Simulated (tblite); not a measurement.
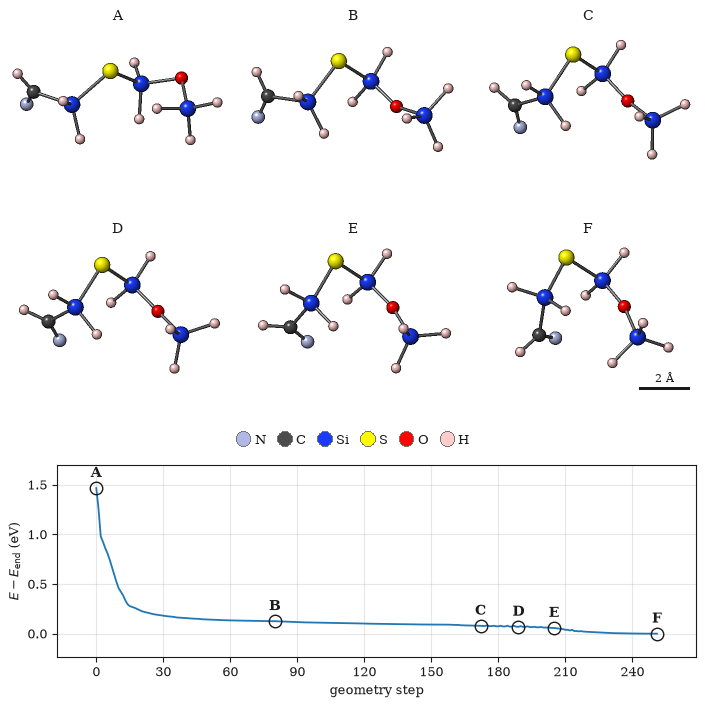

Frames of a relaxation of CH₈NOSSi₃ (multiplicity 2), marked on the history of the run. Style: ball-and-stick. Shown from a free direction.

All numbers below come from GFN2-xTB geometry optimisation, gas phase in tblite 0.8.0. 

Question: Describe the path.

Answer: Over 251 geometry steps the energy falls by 1.467 eV. An H atom moves most after the best rigid fit: 2.95 Å. Largest moves by element: H 2.95 Å, N 2.52 Å, C 1.88 Å, O 1.28 Å, S 1.28 Å, Si 1.03 Å. Among the contacts that change: Si–Si 2.749 → 3.205 Å, O–Si 1.726 → 1.604 Å, O–Si 1.739 → 1.625 Å, C–Si 1.849 → 1.959 Å. Bond angles that change, for instance: Si–O–Si 105.0° → 166.0°, Si–C–H 121.5° → 110.9°, S–Si–H 111.3° → 100.8°. Among other motions, groups turn about S–Si by about 95°, C–Si by about 70°, S–Si by about 50°. Cost: 2.6 s on 1 thread of Arm Neoverse V1 (shared host). From step 0 to 80: the O atom moves most (1.41 Å), energy −1.341 eV. From step 80 to 172: the N atom moves most (1.18 Å), energy −0.047 eV. From step 172 to 189: the N atom moves most (0.38 Å), energy −0.010 eV. From step 189 to 205: an H atom moves most (0.64 Å), energy −0.012 eV. From step 205 to 251: an H atom moves most (1.40 Å), energy −0.057 eV.

```json
{"step": "0", "E − E(0), eV": "0.0000"}
{"step": "1", "E − E(0), eV": "-0.2096"}
{"step": "2", "E − E(0), eV": "-0.4871"}
{"step": "3", "E − E(0), eV": "-0.5417"}
{"step": "4", "E − E(0), eV": "-0.6043"}
{"step": "5", "E − E(0), eV": "-0.6563"}
{"step": "6", "E − E(0), eV": "-0.7204"}
{"step": "7", "E − E(0), eV": "-0.7952"}
{"step": "8", "E − E(0), eV": "-0.8719"}
{"step": "9", "E − E(0), eV": "-0.9446"}
{"step": "10", "E − E(0), eV": "-1.0083"}
{"step": "23", "E − E(0), eV": "-1.2556"}
{"step": "35", "E − E(0), eV": "-1.2991"}
{"step": "48", "E − E(0), eV": "-1.3222"}
{"step": "61", "E − E(0), eV": "-1.3336"}
{"step": "73", "E − E(0), eV": "-1.3373"}
{"step": "86", "E − E(0), eV": "-1.3459"}
{"step": "99", "E − E(0), eV": "-1.3551"}
{"step": "111", "E − E(0), eV": "-1.3603"}
{"step": "124", "E − E(0), eV": "-1.3668"}
{"step": "137", "E − E(0), eV": "-1.3727"}
{"step": "150", "E − E(0), eV": "-1.3745"}
{"step": "162", "E − E(0), eV": "-1.3784"}
{"step": "175", "E − E(0), eV": "-1.3830"}
{"step": "188", "E − E(0), eV": "-1.3968"}
{"step": "200", "E − E(0), eV": "-1.4042"}
{"step": "213", "E − E(0), eV": "-1.4284"}
{"step": "226", "E − E(0), eV": "-1.4555"}
{"step": "238", "E − E(0), eV": "-1.4638"}
{"step": "251", "E − E(0), eV": "-1.4667"}
```
